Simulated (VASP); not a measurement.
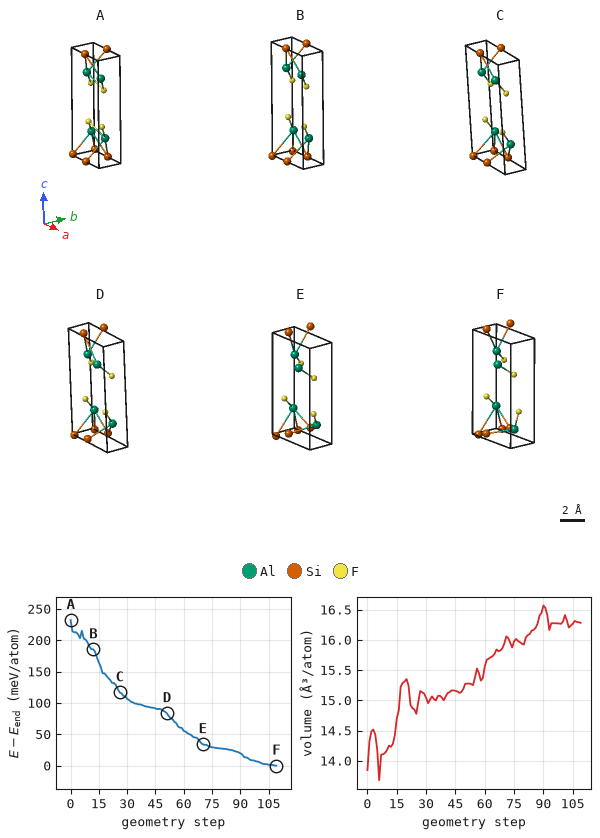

Frames of a relaxation of solid Al$_{2}$SiF$_{2}$ (a generated structure, set up in P1), marked on the history of the run. The picture is a ball-and-stick view of the cell of the calculation, seen slightly off an axis.

The run lets cell and atoms move.

The calculation used VASP 6.6.1, Kohn-Sham DFT of a periodic cell, PBE, VASP PAW PBE potentials, recommended.

The input:
```
PREC     = Normal         # precision mode
ENCUT    = 520            # plane-wave cutoff, eV
EDIFF    = 1E-5           # SCF threshold, eV
ISMEAR   = 0              # smearing method
SIGMA    = 0.15           # smearing width, eV
LREAL    = Auto         
LASPH    = T              # aspherical terms in the spheres
NELM     = 80             # most SCF steps
ALGO     = Fast           # electronic algorithm
ISIF     = 3              # what is computed and relaxed
LWAVE    = F              # write WAVECAR
LCHARG   = F              # write CHGCAR
GGA      = PE             # functional
IBRION   = 2              # ionic algorithm
NSW      = 110            # ionic steps
EDIFFG   = -0.03          # ionic threshold
ISYM     = 0            
KPAR     = 4
```

Run as
```bash
cat potpaw_PBE.64/Al/POTCAR potpaw_PBE.64/Si/POTCAR potpaw_PBE.64/F/POTCAR > POTCAR
mpirun -np 4 vasp_std > vasp.out
```

Describe the path.

The relaxation stopped without meeting its thresholds, so the last structure isn't shown to be converged. The energy falls by 232 meV per atom in 109 geometry steps. Largest force component: 0.84 eV/Å at the start, 0.11 eV/Å at the end. Pressure: 2.70 GPa at the start and −0.26 GPa at the end. The atom that moves furthest relative to the cell is an F atom (1.40 Å along [2 −3 0]). By element the largest moves are F 1.40 Å, Al 1.37 Å, Si 0.82 Å. The drawn cell changes as follows: a 5.992 → 6.689 Å (+11.6 %), b 2.912 → 2.938 Å (+0.9 %), c 9.123 → 8.809 Å (−3.4 %), α 90.2° → 86.6°, β 91.4° → 93.1°, γ 119.5° → 109.4°; the volume changes by +17.6 %. Among the contacts that change: Al–F 2.137 → 4.199 Å, Al–Si 2.568 → 4.312 Å, Al–F 2.226 → 3.849 Å, Si–Si 3.001 → 4.603 Å. Near contacts open, among them: Al–F (2.08 → 3.22 Å), Al–F (2.14 → 4.20 Å), Al–Si (2.52 → 3.53 Å), Al–Si (2.57 → 4.31 Å). Bond angles that change, for instance: Si–Al–F 172.1° → 93.1°, Si–Al–Si 72.1° → 143.2°, Al–Si–Al 177.3° → 122.6°. The space group stays P1 (No. 1). The volume changes by over a tenth within one run on a fixed set of plane waves, so the end point should be relaxed again from the new cell. From step 0 to 12: an F atom moves most (0.28 Å), volume +2.8 %, energy −46.8 meV per atom. From step 12 to 26: an Al atom moves most (0.33 Å), volume +5.3 %, energy −68.7 meV per atom. From step 26 to 51: an F atom moves most (0.57 Å), volume +2.0 %, energy −33.2 meV per atom. From step 51 to 70: an Al atom moves most (0.52 Å), volume +4.3 %, energy −49.4 meV per atom. From step 70 to 109: an Al atom moves most (0.67 Å), volume +2.1 %, energy −34.2 meV per atom.

```csv
step,"E − E(0), meV/atom","largest force component, eV/Å","pressure, GPa","volume, Å³/atom"
0,0.00,0.8418,2.70,13.846
1,-18.08,0.3152,0.09,14.318
2,-19.57,0.2774,-0.51,14.486
3,-19.59,0.2655,-0.69,14.517
4,-22.75,0.1979,-0.35,14.434
5,-28.95,0.4439,1.10,14.184
6,-17.14,1.2748,5.08,13.678
7,-29.61,0.5208,1.58,14.100
8,-31.18,0.5232,1.58,14.109
9,-35.51,0.5412,1.49,14.132
10,-42.26,0.6611,1.36,14.177
15,-67.65,0.7033,1.76,14.700
20,-92.48,0.2724,-1.82,15.353
26,-115.49,0.2396,-0.06,14.979
31,-127.52,0.4036,0.49,14.954
36,-134.59,0.1846,-0.29,15.072
41,-138.33,0.1894,-0.14,15.121
46,-142.10,0.3024,0.27,15.147
52,-153.02,0.4196,-0.05,15.278
57,-169.97,0.3966,0.13,15.450
62,-180.79,0.2536,-0.16,15.689
67,-187.93,0.4965,-0.08,15.812
73,-201.01,0.2075,0.02,15.953
78,-204.15,0.1500,-0.01,15.964
83,-206.10,0.1371,-0.26,16.098
88,-209.94,0.6531,0.16,16.404
93,-219.04,0.6010,1.03,16.164
99,-225.71,0.2587,0.29,16.266
104,-229.88,0.1945,0.63,16.238
109,-232.29,0.1123,-0.26,16.283
```

Limits of the set-up: without a dispersion correction the spacing of layers or molecules that only dispersion holds together is unreliable.

Time and hardware: the PBE cell relaxation behind this (10 atoms in its input) lasted 23 min of wall time on 4 MPI ranks of Intel Xeon 6975P-C (Granite Rapids). The host was shared with other jobs, which can slow a run.
